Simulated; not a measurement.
Single-point calculation of EuCo2As2

EuCo2As2 (I4/mmm, 5 atoms in the cell), computed with DFT PBE, scalar-relativistic, plane waves, PAW, spin-polarised.

The structure was built on a prototype by a generator; it need not be a known phase. Figures and captions count atoms from 1; the log counts them from 0 in places.

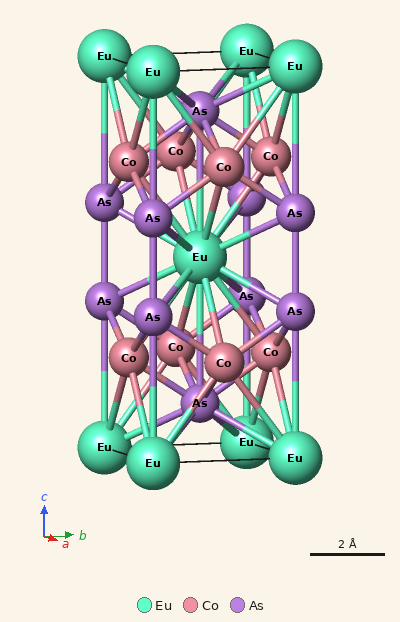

**Figure 1.** The structure as given in the input (ball-and-stick view of the cell 2 times as large as that of the calculation, set on its symmetry axes, seen slightly off an axis). An atom can appear more than once, as a periodic image.

**Input**
```yaml
crystal:
  lattice:
    - [-2.04619553, 2.04619553, 5.35860117]
    - [2.04619553, -2.04619553, 5.35860117]
    - [2.04619553, 2.04619553, -5.35860117]
  atoms:
    - { symbol: Eu, position: [0.0, 0.0, 0.0], spin: 7.0 }
    - { symbol: Co, position: [0.75, 0.25, 0.5], spin: 1.5 }
    - { symbol: Co, position: [0.25, 0.75, 0.5], spin: 1.5 }
    - { symbol: As, position: [0.374, 0.374, 0.0] }
    - { symbol: As, position: [0.626, 0.626, 0.0] }
basis:
  ecutwfc: 420
kpoints:
  mp_grid: { grid: [6, 6, 6] }
hamiltonian:
  xc: pbe
scf:
  occupations: { method: gaussian, width: 0.1 }
  lower_state_search: "off"
output:
  forces: true
  stress: true
  eigenvalues: true
  populations: true
  hubbard: { sites: [{ species: Eu, l: f }] }
magnetization:
  spin_polarized: true
```

Hardware: 8 threads of Arm Neoverse V2, 24 GiB of memory available, shared host.

Launched with:
```bash
dft run input.yaml --threads 8 --pin off --max-ram 14336MiB --backend cpu --events-out ev --progress --plain --runs-dir out
```

**What the program printed**
```
basis.fft_grid_basis auto: the FFT boxes are laid along the combinations [[1, 0, 1], [0, 1, 1], [0, 0, 1]] of the cell's own vectors, 4.092, 4.092 and 6.090 Å long. The dense box has 30×30×45 points. Along the cell's own vectors, as sized, it would have 45×45×45, 2.25 times as many. Of the 16 symmetry operations that the crystal satisfies within crystal.symmetry.tolerance (time reversal apart; of a slab, those that keep its plane) the dense box along the cell's own vectors carries 16, and the one as laid loses 12 of those. basis.fft_grid_basis: typed keeps the cell's own vectors: state it where this run's energies or levels are differenced outside the engine with another run's, or held beside a run that keeps those vectors.
Eu: projections on atomic orbitals take those of the free atom [Kr 4d10] 4f7 5s2 5p6 5d0 6s2, of charge +0.00 (hamiltonian.pseudopotentials.projection_atoms); the dataset's partial waves leave at most 1.0e-3 of an orbital's norm unspanned inside its sphere
Engine: dft, aarch64-unknown-linux-gnu
Pseudopotentials: kind: paw
Pseudopotential: Eu, paw, valence charge 17, recommended cutoff 420 eV (normal), Eu.paw
Pseudopotential: Co, paw, valence charge 17, recommended cutoff 420 eV (normal), Co.paw
Pseudopotential: As, paw, valence charge 15, recommended cutoff 420 eV (normal), As.paw
Functional definition: PBE
  parameter kappa = 0.804
  parameter beta = 0.06672455060314922
  exchange = pbe_x(kappa = kappa, mu = beta*pi^2/3)
  correlation = pbe_c(beta = beta)
Crystal: 5 atoms, lattice volume = 89.744 Å³
Basis set: ecut = 420 eV, 1749 PW (Γ), FFT grids on a1+a3, a2+a3, a3, exchange–correlation on 60×60×90 points (8 copies of the dense FFT grid, shifted against one another)
Bands: 55, of which v1, the nominal top of the filled ones, is band 41 counted from 1 (40 counted from 0)
Symmetry: 16 space group operations
Space group: I4/mmm (ITA 139), of the structure as read, at distance tolerance 4.5e-5 Å
Magnetic group: BNS 139.531 (UNI 1191), of the structure as read, at distance tolerance 4.5e-5 Å
k-points: 30 of 216
Non-local potential: Eu, projectors of the file, l = 0: 3, l = 1: 2, l = 2: 2, l = 3: 3
Non-local potential: Co, projectors of the file, l = 0: 3, l = 1: 2, l = 2: 3, l = 3: 1
Non-local potential: As, projectors of the file, l = 0: 2, l = 1: 2, l = 2: 3, l = 3: 1
PAW form: soft (Blöchl's): semilocal exchange-correlation on the pseudo side does not see the compensation charge
PAW one-centre angular grid: Eu, 590 points (default); XC on 64 Gauss nodes
PAW one-centre angular grid: Co, 590 points (default); XC on 64 Gauss nodes
PAW one-centre angular grid: As, 590 points (default); XC on 64 Gauss nodes
Initial density: superposition of atomic densities (chi_scale 0.1, normalization cell)
Starting moments: Σ|m| = 10 μB on 3 of 5 sites
Initial wavefunctions: pseudopotential atomic-orbital guess
Functional: x = pbe(κ = 0.804, μ = 0.2195149727645171), c = pbe(β = 0.06672455060314922)
SCF iter   1: F=—  HF=-28733.277225 eV  |F-HF|=—  |Δ(HF+E_count)|=         —  Δρ=1.95e-1 (↑1.81e-1 ↓1.95e-1)  dr2=2.03e1  dr2_m=2.51e1  M=8.567 μB ∫|m|=8.638 μB  β_m=0.30  ethr=3.10e-3  ⟨swp⟩=6.1  Hψ=10923  notcnv=0  defer=3
preconditioner: auto → Kerker (q_TF=auto, 2.682 Å⁻¹)  [metal: Δε(μ)=0.024 eV  Ē_g=9.058 eV  σ=0.100 eV  W_gap=0.13  n_scr=32 (ndim 8)  ℏωp=25.7 eV  f_vac=0.000  D(μ)=4.90/eV (n_scr^D=36)]
spin=Collinear: Kerker preconditioning applied to the charge; magnetization (m = ρ↑ − ρ↓) channel mixes plain (no charge-response kernel on spin).
SCF iter   2: F=—  HF=-28733.544191 eV  |F-HF|=—  |Δ(HF+E_count)|=   2.67e-1  Δρ=1.67e-1 (↑1.67e-1 ↓1.20e-1)  dr2=5.20e0  dr2_m=1.52e1  M=9.316 μB ∫|m|=9.521 μB  β_m=0.30  ethr=3.10e-3  ⟨swp⟩=3.0  Hψ=7427  notcnv=0  defer=262
SCF iter   3: F=—  HF=-28733.720114 eV  |F-HF|=—  |Δ(HF+E_count)|=   1.76e-1  Δρ=8.59e-2 (↑7.34e-2 ↓8.59e-2)  dr2=2.53e0  dr2_m=5.04e0  M=8.592 μB ∫|m|=8.764 μB  β_m=0.30  ethr=3.10e-3  ⟨swp⟩=2.7  Hψ=5599  notcnv=0  defer=221
SCF iter   4: F=—  HF=-28733.871638 eV  |F-HF|=—  |Δ(HF+E_count)|=   1.52e-1  Δρ=8.28e-2 (↑8.28e-2 ↓5.89e-2)  dr2=7.89e-1  dr2_m=4.05e0  M=8.876 μB ∫|m|=9.095 μB  β_m=0.30  ethr=3.10e-3  ⟨swp⟩=2.0  Hψ=3793  notcnv=0  defer=223
SCF iter   5: F=—  HF=-28734.259282 eV  |F-HF|=—  |Δ(HF+E_count)|=   3.88e-1  Δρ=8.36e-2 (↑8.36e-2 ↓5.40e-2)  dr2=1.62e1  dr2_m=6.43e-1  M=7.488 μB ∫|m|=7.672 μB  β_m=0.30  ethr=9.74e-4  ⟨swp⟩=3.6  Hψ=7050  notcnv=0  defer=217
SCF iter   6: F=—  HF=-28733.920784 eV  |F-HF|=—  |Δ(HF+E_count)|=   3.38e-1  Δρ=5.02e-2 (↑5.02e-2 ↓4.56e-2)  dr2=2.02e-1  dr2_m=1.84e0  M=8.758 μB ∫|m|=8.985 μB  β_m=0.30  ethr=9.74e-4  ⟨swp⟩=2.9  Hψ=5467  notcnv=0  defer=203
SCF iter   7: F=—  HF=-28734.130732 eV  |F-HF|=—  |Δ(HF+E_count)|=   2.10e-1  Δρ=6.31e-2 (↑6.31e-2 ↓3.05e-2)  dr2=9.35e-1  dr2_m=1.79e0  M=8.838 μB ∫|m|=9.086 μB  β_m=0.30  ethr=2.50e-4  ⟨swp⟩=2.8  Hψ=5418  notcnv=0  defer=203
SCF iter   8: F=—  HF=-28734.059811 eV  |F-HF|=—  |Δ(HF+E_count)|=   7.09e-2  Δρ=4.07e-2 (↑4.07e-2 ↓2.14e-2)  dr2=3.86e-1  dr2_m=7.87e-1  M=8.766 μB ∫|m|=9.013 μB  β_m=0.30  ethr=2.50e-4  ⟨swp⟩=2.6  Hψ=6154  notcnv=0  defer=212
SCF iter   9: F=—  HF=-28734.050680 eV  |F-HF|=—  |Δ(HF+E_count)|=   9.13e-3  Δρ=2.62e-2 (↑2.62e-2 ↓1.52e-2)  dr2=1.20e-1  dr2_m=3.51e-1  M=8.685 μB ∫|m|=8.927 μB  β_m=0.30  ethr=2.50e-4  ⟨swp⟩=2.2  Hψ=3650  notcnv=0  defer=215
Mixer restart at iter 9: flushing history
spin-set hold released at iteration 9 (site moments contracting): the magnetisation degrees of freedom join the quasi-Newton model from the next iteration; the mixer history was flushed
SCF iter  10: F=—  HF=-28734.071548 eV  |F-HF|=—  |Δ(HF+E_count)|=   2.09e-2  Δρ=1.52e-2 (↑1.10e-2 ↓1.52e-2)  dr2=5.75e-1  dr2_m=2.02e-2  M=8.401 μB ∫|m|=8.621 μB  β_m=0.27  ethr=1.48e-4  ⟨swp⟩=2.5  Hψ=4856  notcnv=0  defer=215
SCF iter  11: F=—  HF=-28734.078084 eV  |F-HF|=—  |Δ(HF+E_count)|=   6.54e-3  Δρ=2.56e-2 (↑2.56e-2 ↓9.65e-3)  dr2=3.34e-1  dr2_m=2.34e-1  M=8.706 μB ∫|m|=8.952 μB  β_m=0.12  ethr=1.48e-4  ⟨swp⟩=2.5  Hψ=5180  notcnv=0  defer=213
SCF iter  12: F=—  HF=-28734.062328 eV  |F-HF|=—  |Δ(HF+E_count)|=   1.58e-2  Δρ=1.52e-2 (↑1.52e-2 ↓7.02e-3)  dr2=6.65e-2  dr2_m=1.01e-1  M=8.631 μB ∫|m|=8.871 μB  β_m=0.11  ethr=1.48e-4  ⟨swp⟩=2.1  Hψ=3638  notcnv=0  defer=209
SCF iter  13: F=—  HF=-28734.062235 eV  |F-HF|=—  |Δ(HF+E_count)|=   9.21e-5  Δρ=6.88e-3 (↑6.88e-3 ↓3.75e-3)  dr2=1.05e-2  dr2_m=2.28e-2  M=8.580 μB ∫|m|=8.815 μB  β_m=0.36  ethr=8.21e-5  ⟨swp⟩=1.7  Hψ=3457  notcnv=0  defer=209
SCF iter  14: F=—  HF=-28734.064820 eV  |F-HF|=—  |Δ(HF+E_count)|=   2.58e-3  Δρ=5.39e-3 (↑5.39e-3 ↓2.61e-3)  dr2=3.34e-2  dr2_m=7.67e-3  M=8.488 μB ∫|m|=8.715 μB  β_m=0.68  ethr=1.29e-5  ⟨swp⟩=2.1  Hψ=5546  notcnv=0  defer=209
SCF iter  15: F=—  HF=-28734.064849 eV  |F-HF|=—  |Δ(HF+E_count)|=   2.91e-5  Δρ=4.52e-3 (↑4.52e-3 ↓1.39e-3)  dr2=2.11e-2  dr2_m=4.72e-3  M=8.482 μB ∫|m|=8.707 μB  β_m=0.66  ethr=1.29e-5  ⟨swp⟩=1.0  Hψ=3440  notcnv=0  defer=209
SCF iter  16: F=—  HF=-28734.063837 eV  |F-HF|=—  |Δ(HF+E_count)|=   1.01e-3  Δρ=6.09e-4 (↑6.09e-4 ↓9.50e-5)  dr2=2.12e-4  dr2_m=9.39e-5  M=8.502 μB ∫|m|=8.725 μB  β_m=0.81  ethr=1.29e-5  ⟨swp⟩=2.0  Hψ=3534  notcnv=0  defer=209
SCF iter  17: F=—  HF=-28734.063818 eV  |F-HF|=—  |Δ(HF+E_count)|=   1.92e-5  Δρ=1.44e-4 (↑1.44e-4 ↓8.13e-5)  dr2=1.47e-5  dr2_m=7.01e-6  M=8.498 μB ∫|m|=8.719 μB  β_m=0.91  ethr=2.62e-7  ⟨swp⟩=2.0  Hψ=3725  notcnv=0  defer=209
SCF iter  18: F=—  HF=-28734.063826 eV  |F-HF|=—  |Δ(HF+E_count)|=   8.41e-6  Δρ=1.56e-4 (↑1.56e-4 ↓6.72e-5)  dr2=2.48e-5  dr2_m=5.37e-6  M=8.497 μB ∫|m|=8.717 μB  β_m=0.91  ethr=1.82e-8  ⟨swp⟩=1.6  Hψ=3745  notcnv=0  defer=209
SCF iter  19: F=—  HF=-28734.063828 eV  |F-HF|=—  |Δ(HF+E_count)|=   1.65e-6  Δρ=2.71e-4 (↑2.71e-4 ↓8.64e-5)  dr2=9.42e-5  dr2_m=1.35e-5  M=8.498 μB ∫|m|=8.718 μB  β_m=0.95  ethr=1.82e-8  ⟨swp⟩=2.0  Hψ=3629  notcnv=0  defer=209  recentre
SCF iter  20: F=—  HF=-28734.063824 eV  |F-HF|=—  |Δ(HF+E_count)|=   3.64e-6  Δρ=6.31e-5 (↑6.31e-5 ↓2.61e-5)  dr2=6.13e-6  dr2_m=7.01e-7  M=8.496 μB ∫|m|=8.717 μB  β_m=0.75  ethr=1.82e-8  ⟨swp⟩=1.2  Hψ=3106  notcnv=0  defer=209
SCF iter  21: F=-28734.063824 eV  HF=-28734.063824 eV  |F-HF|=8.13e-8  |Δ(HF+E_count)|=   2.73e-7  Δρ=5.61e-6 (↑5.61e-6 ↓1.77e-6)  dr2=5.82e-8  dr2_m=6.68e-9  M=8.496 μB ∫|m|=8.716 μB  ethr=1.23e-10  ⟨swp⟩=10.8  Hψ=15612  notcnv=0
SCF 1 converged in 21 iterations: F = -28734.063824 eV  dr2 = 5.82e-8
  greatest PAW one-centre occupation: 1.001 electrons in one spin orbital (limit 2), on the Co atom at site 2 (counted from 0), in its partial waves of l = 1
```

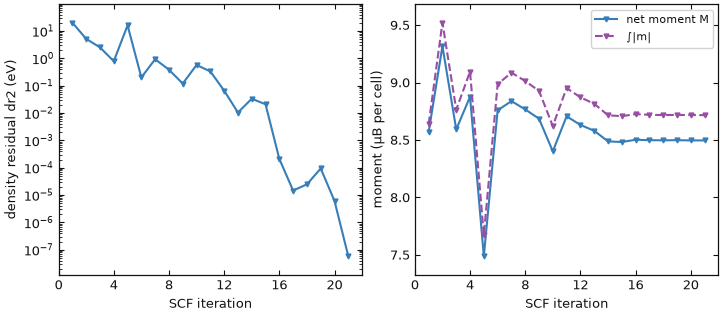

**Figure 2.** Convergence of the self-consistent field: density residual dr2 and magnetic moment against the SCF iteration. The residual falls unevenly and jumps up by a factor of two or more 5 times on the way down. The net moment goes from 8.6 to 8.5 μB per cell.

```
SCF converged after 21 iterations
Magnetization: 8.4958 μB (44.7479 up, 36.2521 down)
Absolute magnetization: 8.7182 μB (∫|ρ↑−ρ↓|, with the PAW one-centre terms)
Spin contamination: 0.0463 ħ² per cell (⟨S²⟩ above its minimum at these occupations)
Per-site moments (μB) at R_I (Å): [(6.700984800112586, 1.3172465695710405), (0.8193486080443586, 1.0064475321077773), (0.8193486080443585, 1.0064475321077773), (-0.008459396943953234, 1.0064475321077773), (-0.008459396943953082, 1.0064475321077773)]
Free energy (F): -28734.063824 eV
Harris-Foulkes:  -28734.063824 eV  (|F-HF|=8.13e-8)
Internal energy: -28734.045166 eV  (E = F + TS)
E sigma→0 (E₀):  -28734.054495 eV
Entropy (-TS):   -0.018658 eV (-3.732 meV/atom)
Fermi energy:    14.134513 eV
--- Per-component energies (eV) ---
  E_band       = -943.459057
  E_kinetic    = 1467.173923
  E_local      = -11987.443467  (includes V_loc(G=0)·N_el)
  E_nonlocal   = 45.713124
  E_hartree    = 5524.418378
  E_xc         = -654.210552
  E_vxc        = -772.613814  (∫ρ·V_xc dr)
  E_paw        = -13093.517303  (= ΣΔE_a)
  E_vpaw       = -745.117380  (= ΣTr[D̂ρ^β])
  E_aug_tail   = 0.000107  (compensation charges beyond the density's cutoff)
  E_ewald      = -10036.179377
  E_smearing   = -0.018658  (= −TS)
  E_closure    = 0.000000  (closes the sum)
  Σ components = -28734.063824   (vs F -28734.063824, Δ=0.00e0)
--- Forces (eV/Å), atoms counted from 1 ---
  atom   1  Eu    -0.00000000     0.00000000     0.00000000
  atom   2  Co    -0.00000000     0.00000000     0.00000000
  atom   3  Co    -0.00000000    -0.00000000     0.00000000
  atom   4  As     0.00000000    -0.00000000    -1.65030027
  atom   5  As     0.00000000     0.00000000     1.65030027
  max |Σ_I F_I| component: 1.52e-18 eV/Å
--- Stress (GPa, compression-positive) ---
       -7.540320       0.000000      -0.000000
        0.000000      -7.540320      -0.000000
        0.000000      -0.000000      -7.854453
  P = ⅓ Tr σ = -7.6450 GPa (-76.450 kbar)
--- Band table (eV; the first three rows and the last of 60) ---
  k-point 0 ↑: bands = ["-80.8255", "-80.8208", "-44.2046", "-44.2046", "-44.1743", "-44.1743", "-44.0201", "-44.0140", "-27.0668", "-21.7541", "-21.7250", "-21.7250", "-21.7099", "-21.7099", "-21.7052", "-21.6534", "-21.6527", "-21.6484", "-21.6460", "-5.7986", "-5.7986", "-5.7853", "1.1988", "3.8724", "7.8986", "10.6010", "10.6010", "11.2824", "11.3785", "11.3785", "11.4191", "12.6295", "12.6342", "13.2240", "13.2240", "13.3159", "13.4173", "13.6225", "13.6225", "13.7943", "13.8267", "13.8569", "13.8672", "13.8718", "13.8718", "15.2670", "15.2670", "16.3283", "17.4474", "17.9359", "18.0984", "18.3391", "19.1675", "19.5214", "19.5214"]
  k-point 1 ↑: bands = ["-80.8249", "-80.8213", "-44.2054", "-44.1963", "-44.1827", "-44.1736", "-44.0193", "-44.0147", "-27.0636", "-21.7541", "-21.7253", "-21.7251", "-21.7102", "-21.7098", "-21.7051", "-21.6531", "-21.6522", "-21.6484", "-21.6462", "-5.8586", "-5.8378", "-5.7707", "1.5439", "3.8208", "8.2241", "9.8277", "10.4372", "10.5716", "11.4546", "11.5210", "11.5918", "12.5691", "12.6466", "12.9491", "13.0440", "13.0715", "13.5357", "13.6514", "13.6873", "13.7340", "13.8190", "13.8531", "13.8532", "13.8630", "13.8898", "14.2349", "16.4683", "16.9338", "17.2007", "17.9779", "18.2618", "19.2839", "19.4836", "19.7927", "20.5664"]
  k-point 2 ↑: bands = ["-80.8237", "-80.8225", "-44.2071", "-44.1995", "-44.1798", "-44.1722", "-44.0177", "-44.0162", "-27.0574", "-21.7539", "-21.7263", "-21.7252", "-21.7107", "-21.7095", "-21.7047", "-21.6526", "-21.6513", "-21.6481", "-21.6466", "-5.9373", "-5.9156", "-5.7445", "2.0734", "3.8039", "8.3462", "9.2229", "9.8217", "10.5802", "11.2518", "11.7794", "11.9903", "12.2544", "12.2959", "12.7521", "12.8740", "12.9780", "13.3253", "13.7328", "13.7681", "13.7681", "13.7905", "13.8160", "13.8308", "13.8466", "13.8548", "13.9181", "15.6544", "16.9399", "17.5852", "18.1298", "18.4265", "18.7572", "19.3103", "22.1813", "22.3117"]
  k-point 29 ↓: bands = ["-79.8609", "-79.8561", "-43.2032", "-43.2032", "-43.1981", "-43.1917", "-43.1715", "-43.1715", "-24.0496", "-21.7582", "-21.7267", "-21.7267", "-21.7102", "-21.7102", "-21.7086", "-21.6548", "-21.6521", "-21.6489", "-21.6481", "-3.6319", "-3.5364", "-3.5364", "2.0125", "2.6638", "9.5020", "11.0633", "11.0633", "11.2137", "11.2137", "11.4638", "12.5149", "12.7484", "13.6274", "13.8556", "14.0323", "14.0323", "14.8103", "14.8161", "15.5940", "16.4810", "16.4810", "16.8879", "17.7576", "17.9787", "17.9787", "18.3265", "18.3431", "18.5506", "18.6231", "18.6231", "18.7946", "19.5870", "19.5870", "20.2602", "20.2602"]
--- Löwdin populations: 5 sites ---
  site symbol       q [e]    m [muB]
     0     Eu     17.1379     6.9147
     1     Co     16.5183     0.8135
     2     Co     16.5183     0.8135
     3     As     15.1840    -0.0057
     4     As     15.1840    -0.0057
  spilling = 0.005649 (of n_electrons = 81.000000)
--- Occupation matrices: 1 shell (Löwdin-built; ε = 2.00e-2, provisional) ---
  Eu0 f_4F: site group D4h (4/mmm)
  Eu0 f_4F up     Tr n = 6.7403  λ = 0.919 0.957 0.957 0.963 0.975 0.985 0.985  [xyz 1.00 B1u(1.00) | 6× z3 0.17 Eu(0.67)]
  Eu0 f_4F dn     Tr n = 0.0412  λ = 0.005 0.005 0.005 0.006 0.006 0.006 0.008  [7× z3 0.14 Eu(0.57)]
  Tr n, λ and their labels are of the run-group-symmetrised matrices; stabiliser: 16 of 32 elements of G0×{1,Θ} (closed), max defect 2.7e-15 at τ = 4.2e-3
```

**File populations.tsv**
```
# site	symbol	l	j	q_up	q_dn
# orbitals = lowdin
# n_electrons = 81.000000
# spilling = 0.005649
# projection_atom_Eu: [Kr 4d10] 4f7 5s2 5p6 5d0 6s2
0	Eu	0_5S	-	0.979888	0.983050
0	Eu	0_6S	-	0.235901	0.226998
0	Eu	1_5P	-	2.993045	2.988605
0	Eu	2_5D	-	1.077149	0.871739
0	Eu	3_4F	-	6.740280	0.041211
1	Co	0_3S	-	0.990846	0.990849
1	Co	0_4S	-	0.263550	0.258937
1	Co	1_3P	-	2.997622	2.997388
1	Co	2_3D	-	4.413882	3.605207
2	Co	0_3S	-	0.990846	0.990849
2	Co	0_4S	-	0.263550	0.258937
2	Co	1_3P	-	2.997622	2.997388
2	Co	2_3D	-	4.413882	3.605207
3	As	0_4S	-	0.789914	0.788179
3	As	1_4P	-	1.800069	1.807589
3	As	2_3D	-	4.999174	4.999060
4	As	0_4S	-	0.789914	0.788179
4	As	1_4P	-	1.800069	1.807589
4	As	2_3D	-	4.999174	4.999060
```

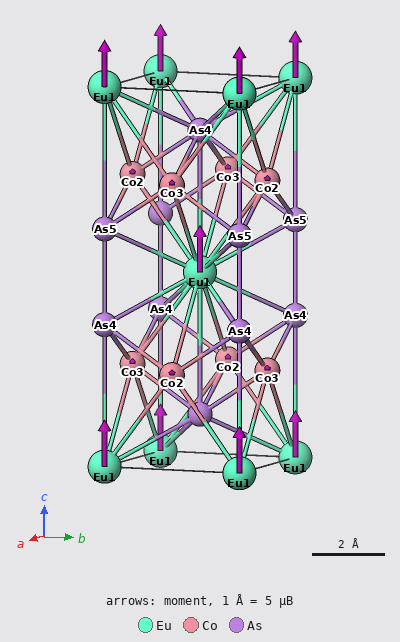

**Figure 3.** Magnetic moments of the sites as pink arrows (ball-and-stick view of the cell 2 times as large as that of the calculation, set on its symmetry axes, seen slightly off an axis; atoms are numbered from 1 in the order of the input); small moments hardly show. The run is collinear, so the axis drawn is arbitrary. Site moments: Eu1 (6.70 μB); Co2, Co3 (0.82 μB). They are counted near the atoms and needn't add up to the moment of the cell.

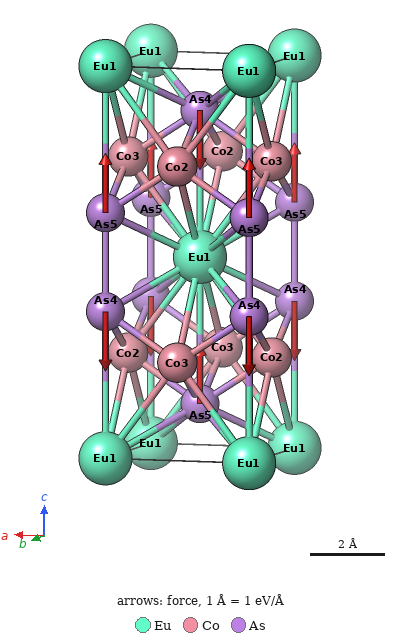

**Figure 4.** Forces on the atoms as red arrows (ball-and-stick view of the cell 2 times as large as that of the calculation, set on its symmetry axes, seen at an oblique angle; atoms are numbered from 1 in the order of the input). The largest act on As4, As5 (1.65 eV/Å). The geometry is not a stationary point of this energy.

**Results in brief**

| quantity | value |
| --- | --- |
| outcome | converged |
| space group (tolerance 0.01 Å) | I4/mmm (139) |
| electrons treated | 81 |
| free energy | −28734.0638 eV |
| Fermi energy | 14.135 eV |
| gap on the k-point mesh | none (metallic) |
| net moment of the cell | 8.50 μB |
| integrated absolute moment | 8.72 μB |
| pressure | −7.65 GPa |
| largest force (length of the vector) | 1.650 eV/Å |
| wall time | 4.5 s (CPU time 32 s) |
| peak memory | 0.69 GiB |

**Notes**

The electronic state found may not be the lowest one. The cell is under a tension of 7.6 GPa at this level, so it is not at its equilibrium volume.
